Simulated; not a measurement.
## Geometry relaxation of Mn3H (part 1 of 3)

The run: geometry relaxation of Mn3H (4 atoms in the cell). Method and program: DFT PBE, scalar-relativistic, plane waves, PAW, spin-polarised.

The structure was made by swapping elements on the sites of another compound; it need not be a known phase. It belongs to a series of runs on one base structure; here: ReO3 type (Pm-3m, No. 221). Figures and captions count atoms from 1; the log counts them from 0 in places.

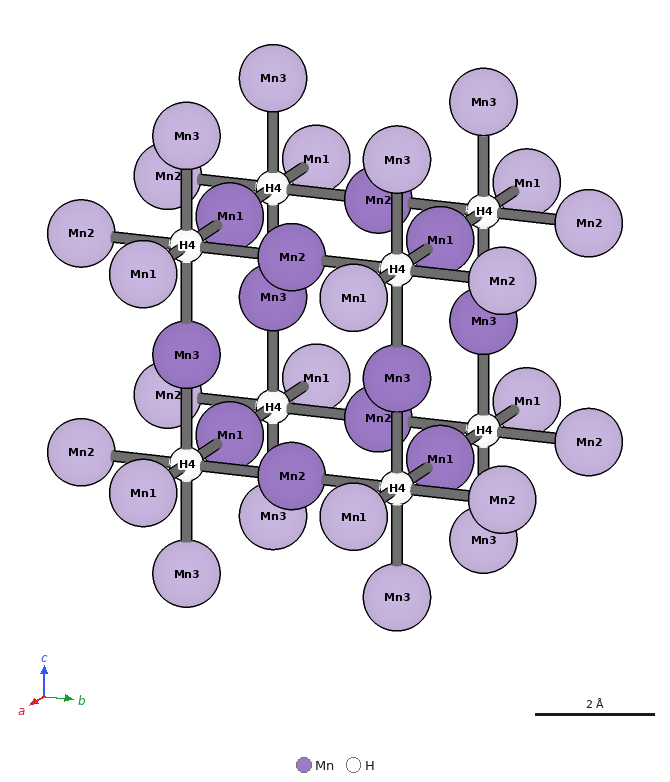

Figure 1. The structure as given in the input (ball-and-stick view of the cell of the calculation, seen slightly off an axis; neighbours outside the cell are drawn fainter; atoms are numbered from 1 in the order of the input).

Results in brief:

| quantity | value |
| --- | --- |
| outcome | converged |
| space group (tolerance 0.01 Å) | Pm-3m (221) |
| electrons treated | 46 |
| free energy | −11709.3968 eV |
| Fermi energy | 13.901 eV |
| gap on the k-point mesh | none (metallic) |
| net moment of the cell | 5.64 μB |
| integrated absolute moment | 5.71 μB |
| pressure | −0.03 GPa |
| final volume | 45.16 Å³ |
| largest force (length of the vector) at the end | under 0.001 eV/Å |
| final cell | a = 3.561 Å, b = 3.561 Å, c = 3.561 Å, α = 90.00°, β = 90.00°, γ = 90.00° |
| hardware | 1 thread of Intel Xeon @ 2.50GHz (Skylake/Cascade Lake), 192 GiB of memory available, shared host |
| wall time | 3 min |
| peak memory | 0.57 GiB |

Remarks:

The electronic state found may not be the lowest one. The program warns: another magnetic order may lie lower.

Input file:
```yaml
crystal:
  lattice:
    - [3.8491114217, 0.0, 0.0]
    - [0.0, 3.8491114217, 0.0]
    - [0.0, 0.0, 3.8491114217]
  atoms:
    - { symbol: Mn, position: [0.5, 0.0, 0.0], spin: 3.23 }
    - { symbol: Mn, position: [0.0, 0.5, 0.0], spin: 3.23 }
    - { symbol: Mn, position: [0.0, 0.0, 0.5], spin: 3.23 }
    - { symbol: H, position: [0.0, 0.0, 0.0] }
basis:
  ecutwfc: 420
kpoints:
  mp_grid: { grid: [12, 12, 12] }
hamiltonian:
  xc: pbe
scf:
  occupations: { method: gaussian, width: 0.1 }
output:
  forces: true
  stress: true
  eigenvalues: true
  populations: true
magnetization:
  spin_polarized: true
relax:
  adjacent_minimum: "off"
  f_tol: 0.01
  max_steps: 80
  cell: { stress_tol: 0.05 }
```

Launched with:
```bash
dft run input.yaml --threads 1 --pin off --max-ram 2560MiB --backend cpu --events-out ev --progress --plain --runs-dir out
```

The program's output:
```
Engine: dft, x86_64-unknown-linux-gnu
Pseudopotentials: kind: paw
Pseudopotential: Mn, paw, valence charge 15, recommended cutoff 420 eV (normal), Mn.paw
Pseudopotential: H, paw, valence charge 1, recommended cutoff 420 eV (normal), H.paw
Functional definition: PBE
  parameter kappa = 0.804
  parameter beta = 0.06672455060314922
  exchange = pbe_x(kappa = kappa, mu = beta*pi^2/3)
  correlation = pbe_c(beta = beta)
Crystal: 4 atoms, lattice volume = 57.027 Å³
Basis set: ecut = 420 eV, 1141 PW (Γ), exchange–correlation on 54×54×54 points (8 copies of the dense FFT grid, shifted against one another)
Bands: 34, of which v1, the nominal top of the filled ones, is band 23 counted from 1 (22 counted from 0)
Symmetry: 48 space group operations
Space group: Pm-3m (ITA 221), of the structure as read, at distance tolerance 3.8e-5 Å
Magnetic group: BNS 221.92 (UNI 1594), of the structure as read, at distance tolerance 3.8e-5 Å
k-points: 84 of 1728
Non-local potential: Mn, projectors of the file, l = 0: 3, l = 1: 2, l = 2: 3, l = 3: 1
Non-local potential: H, projectors of the file, l = 0: 2, l = 1: 1
PAW form: soft (Blöchl's): semilocal exchange-correlation on the pseudo side does not see the compensation charge
PAW one-centre angular grid: Mn, 590 points (default); XC on 64 Gauss nodes
PAW one-centre angular grid: H, 110 points (default); XC on 64 Gauss nodes
Initial density: superposition of atomic densities (chi_scale 0.1, normalization cell, long waves kept (reshape's long-wave potential 0.01 eV rms))
Starting moments: Σ|m| = 9.69 μB on 3 of 4 sites
Initial wavefunctions: pseudopotential atomic-orbital guess
Functional: x = pbe(κ = 0.804, μ = 0.2195149727645171), c = pbe(β = 0.06672455060314922)
iter 1 solved again at ethr=1.63e-3 eV; its pass at ethr=3.10e-3 eV (dr2=7.50e-1 eV) is discarded
SCF iter   1: F=—  HF=-11707.751845 eV  |F-HF|=—  |Δ(HF+E_count)|=         —  Δρ=3.22e-2 (↑2.31e-2 ↓3.22e-2)  dr2=7.57e-1  dr2_m=2.92e-1  M=9.719 μB ∫|m|=9.781 μB  β_m=0.30  ethr=1.63e-3  ⟨swp⟩=1.1  Hψ=26040  notcnv=0
Mixer restart at iter 1: flushing history
preconditioner: auto → Kerker (q_TF=auto, 2.632 Å⁻¹)  [metal: Δε(μ)=0.010 eV  Ē_g=5.834 eV  σ=0.100 eV  W_gap=0.05  n_scr=18 (ndim 8)  ℏωp=23.1 eV  f_vac=0.004  D(μ)=5.59/eV (n_scr^D=80)]
spin=Collinear: Kerker preconditioning applied to the charge; magnetization (m = ρ↑ − ρ↓) channel mixes plain (no charge-response kernel on spin).
SCF iter   2: F=—  HF=-11707.931211 eV  |F-HF|=—  |Δ(HF+E_count)|=   1.79e-1  Δρ=2.40e-2 (↑2.40e-2 ↓2.26e-2)  dr2=4.64e-1  dr2_m=2.20e-1  M=9.866 μB ∫|m|=9.942 μB  β_m=0.64  ethr=1.63e-3  ⟨swp⟩=2.0  Hψ=7451  notcnv=0
SCF iter   3: F=—  HF=-11708.813390 eV  |F-HF|=—  |Δ(HF+E_count)|=   8.82e-1  Δρ=2.08e-2 (↑2.08e-2 ↓1.01e-2)  dr2=3.72e-1  dr2_m=8.05e-2  M=10.048 μB ∫|m|=10.144 μB  β_m=0.82  ethr=1.01e-3  ⟨swp⟩=2.6  Hψ=8992  notcnv=0  defer=175
SCF iter   4: F=—  HF=-11709.174096 eV  |F-HF|=—  |Δ(HF+E_count)|=   3.61e-1  Δρ=1.21e-2 (↑1.21e-2 ↓2.81e-3)  dr2=1.26e-1  dr2_m=2.07e-2  M=10.288 μB ∫|m|=10.406 μB  β_m=0.91  ethr=8.09e-4  ⟨swp⟩=2.4  Hψ=9649  notcnv=0  defer=311
SCF iter   5: F=—  HF=-11709.151794 eV  |F-HF|=—  |Δ(HF+E_count)|=         —  Δρ=4.01e-3 (↑3.05e-3 ↓4.01e-3)  dr2=1.78e-2  dr2_m=4.48e-4  M=10.415 μB ∫|m|=10.541 μB  β_m=0.91  ethr=2.74e-4  ⟨swp⟩=2.2  Hψ=9822  notcnv=0  defer=404
Mixer restart at iter 5: flushing history
SCF iter   6: F=—  HF=-11709.162774 eV  |F-HF|=—  |Δ(HF+E_count)|=   1.10e-2  Δρ=6.63e-3 (↑6.63e-3 ↓2.56e-3)  dr2=7.46e-3  dr2_m=1.05e-2  M=10.545 μB ∫|m|=10.673 μB  β_m=0.74  ethr=3.86e-5  ⟨swp⟩=2.2  Hψ=11010  notcnv=0  defer=405
SCF iter   7: F=—  HF=-11709.157225 eV  |F-HF|=—  |Δ(HF+E_count)|=   5.55e-3  Δρ=1.17e-3 (↑6.07e-4 ↓1.17e-3)  dr2=1.35e-3  dr2_m=8.78e-5  M=10.484 μB ∫|m|=10.612 μB  β_m=0.83  ethr=1.62e-5  ⟨swp⟩=2.0  Hψ=10117  notcnv=0  defer=404
SCF iter   8: F=—  HF=-11709.157586 eV  |F-HF|=—  |Δ(HF+E_count)|=   3.61e-4  Δρ=6.27e-4 (↑6.27e-4 ↓2.39e-4)  dr2=1.66e-4  dr2_m=8.27e-5  M=10.513 μB ∫|m|=10.642 μB  β_m=0.91  ethr=2.93e-6  ⟨swp⟩=2.2  Hψ=7847  notcnv=0  defer=405
SCF iter   9: F=—  HF=-11709.157571 eV  |F-HF|=—  |Δ(HF+E_count)|=   1.57e-5  Δρ=7.49e-5 (↑7.49e-5 ↓6.32e-5)  dr2=1.77e-5  dr2_m=2.59e-7  M=10.510 μB ∫|m|=10.638 μB  β_m=0.96  ethr=3.61e-7  ⟨swp⟩=2.2  Hψ=7312  notcnv=0  defer=401
SCF iter  10: F=—  HF=-11709.157585 eV  |F-HF|=—  |Δ(HF+E_count)|=   1.45e-5  Δρ=1.84e-4 (↑1.84e-4 ↓4.58e-5)  dr2=1.29e-5  dr2_m=5.14e-6  M=10.508 μB ∫|m|=10.636 μB  β_m=0.96  ethr=3.85e-8  ⟨swp⟩=2.2  Hψ=7006  notcnv=0  defer=401
SCF iter  11: F=—  HF=-11709.157583 eV  |F-HF|=—  |Δ(HF+E_count)|=   1.77e-6  Δρ=2.67e-5 (↑2.67e-5 ↓1.21e-5)  dr2=2.03e-7  dr2_m=1.65e-7  M=10.509 μB ∫|m|=10.638 μB  β_m=0.98  ethr=2.80e-8  ⟨swp⟩=2.3  Hψ=8009  notcnv=0  defer=401
SCF iter  12: F=—  HF=-11709.157583 eV  |F-HF|=—  |Δ(HF+E_count)|=   4.16e-8  Δρ=1.32e-6 (↑1.11e-6 ↓1.32e-6)  dr2=3.49e-9  dr2_m=3.59e-11  M=10.509 μB ∫|m|=10.638 μB  β_m=0.99  ethr=4.42e-10  ⟨swp⟩=2.4  Hψ=8558  notcnv=0  defer=401
SCF iter  13: F=-11709.157583 eV  HF=-11709.157583 eV  |F-HF|=1.82e-11  |Δ(HF+E_count)|=  9.17e-10  Δρ=3.47e-7 (↑2.30e-7 ↓3.47e-7)  dr2=1.60e-10  dr2_m=7.23e-12  M=10.509 μB ∫|m|=10.638 μB  ethr=7.59e-12  ⟨swp⟩=6.8  Hψ=19721  notcnv=0
SCF 1 converged in 13 iterations: F = -11709.157583 eV  dr2 = 1.60e-10
  greatest PAW one-centre occupation: 1.002 electrons in one spin orbital (limit 2), on the Mn atom at site 2 (counted from 0), in its partial waves of l = 1
relax step   1: F+E_penalty+E_count = -11709.15758334 eV  Δ(F+E_penalty+E_count) = +0.000e0 eV  max|allowed force component| = 2.187e-29 eV/Å  Δτ_max = 0.0000 Å  P = -3.912 GPa  Ω = 57.027 Å³  (13 SCF iters, dr2 threshold 1.00e-7 eV, accepted)
Crystal: 4 atoms, lattice volume = 54.540 Å³
Basis set: ecut = 420 eV, 1045 PW (Γ), exchange–correlation on 54×54×54 points (8 copies of the dense FFT grid, shifted against one another)
Initial density: handed on by an earlier stage of this run
Starting moments: Σ|m| = 9.69 μB on 3 of 4 sites; this step starts from the density that it was given
Initial wavefunctions: those handed on with the density
iter 1 solved again at ethr=1.12e-4 eV; its pass at ethr=3.10e-3 eV (dr2=5.17e-2 eV) is discarded
SCF iter   1: F=—  HF=-11709.259277 eV  |F-HF|=—  |Δ(HF+E_count)|=         —  Δρ=2.50e-2 (↑2.50e-2 ↓1.45e-2)  dr2=5.25e-2  dr2_m=1.91e-1  M=9.790 μB ∫|m|=9.908 μB  β_m=0.30  ethr=1.12e-4  ⟨swp⟩=1.0  Hψ=26215  notcnv=0
preconditioner: auto → Kerker (q_TF=auto, 2.652 Å⁻¹)  [metal: Δε(μ)=0.003 eV  Ē_g=6.162 eV  σ=0.100 eV  W_gap=0.02  n_scr=18 (ndim 8)  ℏωp=23.6 eV  f_vac=0.007  D(μ)=5.06/eV (n_scr^D=80)]
spin=Collinear: Kerker preconditioning applied to the charge; magnetization (m = ρ↑ − ρ↓) channel mixes plain (no charge-response kernel on spin).
SCF iter   2: F=—  HF=-11709.221863 eV  |F-HF|=—  |Δ(HF+E_count)|=   3.74e-2  Δρ=1.34e-2 (↑1.34e-2 ↓9.29e-3)  dr2=1.04e-2  dr2_m=6.30e-2  M=9.862 μB ∫|m|=9.981 μB  β_m=0.49  ethr=1.12e-4  ⟨swp⟩=2.5  Hψ=8928  notcnv=0
SCF iter   3: F=—  HF=-11709.211993 eV  |F-HF|=—  |Δ(HF+E_count)|=   9.87e-3  Δρ=3.95e-3 (↑3.95e-3 ↓3.50e-3)  dr2=5.93e-4  dr2_m=6.80e-3  M=9.850 μB ∫|m|=9.970 μB  β_m=0.63  ethr=2.25e-5  ⟨swp⟩=1.6  Hψ=6473  notcnv=0
SCF iter   4: F=—  HF=-11709.214366 eV  |F-HF|=—  |Δ(HF+E_count)|=   2.37e-3  Δρ=7.63e-4 (↑7.63e-4 ↓5.06e-4)  dr2=9.33e-4  dr2_m=1.47e-5  M=9.830 μB ∫|m|=9.952 μB  β_m=0.82  ethr=1.29e-6  ⟨swp⟩=2.0  Hψ=8599  notcnv=0
SCF iter   5: F=—  HF=-11709.215352 eV  |F-HF|=—  |Δ(HF+E_count)|=   9.86e-4  Δρ=3.55e-4 (↑3.55e-4 ↓2.28e-4)  dr2=9.55e-5  dr2_m=1.59e-5  M=9.797 μB ∫|m|=9.920 μB  β_m=0.91  ethr=1.29e-6  ⟨swp⟩=2.3  Hψ=9200  notcnv=0
SCF iter   6: F=—  HF=-11709.215378 eV  |F-HF|=—  |Δ(HF+E_count)|=   2.63e-5  Δρ=2.09e-4 (↑2.09e-4 ↓1.58e-4)  dr2=2.51e-5  dr2_m=1.31e-5  M=9.798 μB ∫|m|=9.921 μB  β_m=0.95  ethr=2.08e-7  ⟨swp⟩=2.1  Hψ=7322  notcnv=0
SCF iter   7: F=—  HF=-11709.215369 eV  |F-HF|=—  |Δ(HF+E_count)|=   8.63e-6  Δρ=3.22e-5 (↑3.22e-5 ↓2.35e-5)  dr2=1.74e-6  dr2_m=2.82e-8  M=9.794 μB ∫|m|=9.917 μB  β_m=0.98  ethr=5.46e-8  ⟨swp⟩=2.0  Hψ=7159  notcnv=0
SCF iter   8: F=—  HF=-11709.215374 eV  |F-HF|=—  |Δ(HF+E_count)|=   4.85e-6  Δρ=2.44e-5 (↑2.44e-5 ↓1.18e-5)  dr2=1.73e-7  dr2_m=1.40e-7  M=9.794 μB ∫|m|=9.917 μB  β_m=0.99  ethr=3.78e-9  ⟨swp⟩=2.4  Hψ=9115  notcnv=0
SCF iter   9: F=-11709.215374 eV  HF=-11709.215374 eV  |F-HF|=2.64e-10  |Δ(HF+E_count)|=   7.07e-8  Δρ=2.11e-6 (↑2.11e-6 ↓1.81e-6)  dr2=8.30e-9  dr2_m=1.90e-10  M=9.794 μB ∫|m|=9.917 μB  ethr=3.77e-10  ⟨swp⟩=2.8  Hψ=19074  notcnv=0
the search or the solves at the SCF's close seem to have found levels that the self-consistency loop had missed (the run counts 2). By its estimate they hold under 1e-12 electrons; where the run keeps them, the occupations were computed again with them
SCF 2 converged in 9 iterations: F = -11709.215374 eV  dr2 = 8.30e-9
  greatest PAW one-centre occupation: 1.002 electrons in one spin orbital (limit 2), on the Mn atom at site 1 (counted from 0), in its partial waves of l = 1
relax step   2: F+E_penalty+E_count = -11709.21537409 eV  Δ(F+E_penalty+E_count) = -5.779e-2 eV  max|allowed force component| = 3.201e-29 eV/Å  Δτ_max = 0.0000 Å  P = -3.641 GPa  Ω = 54.540 Å³  energy of the carried Pulay correction = +1.400e-3 eV  (9 SCF iters, dr2 threshold 4.00e-7 eV, accepted)
Crystal: 4 atoms, lattice volume = 46.838 Å³
Basis set: ecut = 420 eV, 925 PW (Γ), exchange–correlation on 54×54×54 points (8 copies of the dense FFT grid, shifted against one another)
iter 1 solved again at ethr=1.17e-3 eV; its pass at ethr=3.10e-3 eV (dr2=5.39e-1 eV) is discarded
```
